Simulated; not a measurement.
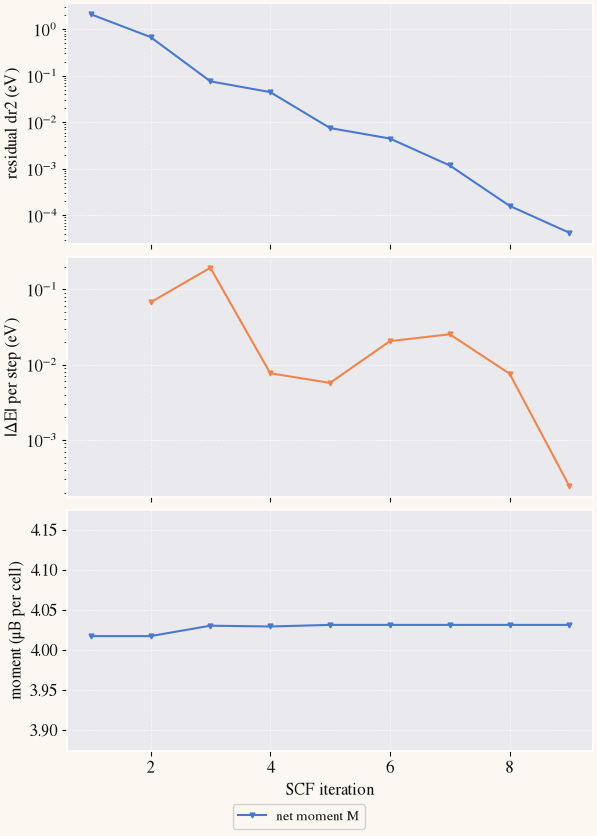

The plot shows the SCF iterations of a calculation: density residual dr2, step-to-step change of the Harris–Foulkes energy, magnetic moments. dr2 is the charge part; the magnetisation has a residual of its own.

FeO (2 atoms in the cell), run with an electronic-structure code.

```
crystal:
  lattice:
    - [0.0, 2.2803020656, 2.2803020656]
    - [2.2803020656, 0.0, 2.2803020656]
    - [2.2803020656, 2.2803020656, 0.0]
  atoms:
    - { symbol: Fe, position: [0.0, 0.0, 0.0], spin: 4.0 }
    - { symbol: O, position: [0.25, 0.25, 0.25] }
  symmetry: { detect: false }
basis:
  ecutwfc: 500
  ecutrho_ratio: 4
kpoints:
  mp_grid: { grid: [12, 12, 12] }
hamiltonian:
  xc: r2scan
scf:
  occupations: { method: gaussian, width: 0.05 }
output:
  forces: true
  stress: true
magnetization:
  spin_polarized: true
```

Run as:
```bash
dft run input.yaml --threads 2 --pin off --max-ram 2662MiB --backend cpu --events-out ev --progress --plain --runs-dir out
```

### Was self-consistency reached?

It was still iterating, at step 9, when the time limit ended it. The residual is still falling at the last step (down to 4 × 10⁻⁵).

### What is the residual at the start and at the end?

It starts near 2 and ends near 4 × 10⁻⁵ eV.

### How do the moments develop?

The net moment stays at 4.0 μB per cell, though in an unconverged run this needn't be final.

Run time: the run behind this (2 atoms in its input) was stopped at its time limit after 78 s of wall time on 2 threads of Arm Neoverse V1, with a peak memory of 1.1 GiB. The host was shared, and the program was a development build.
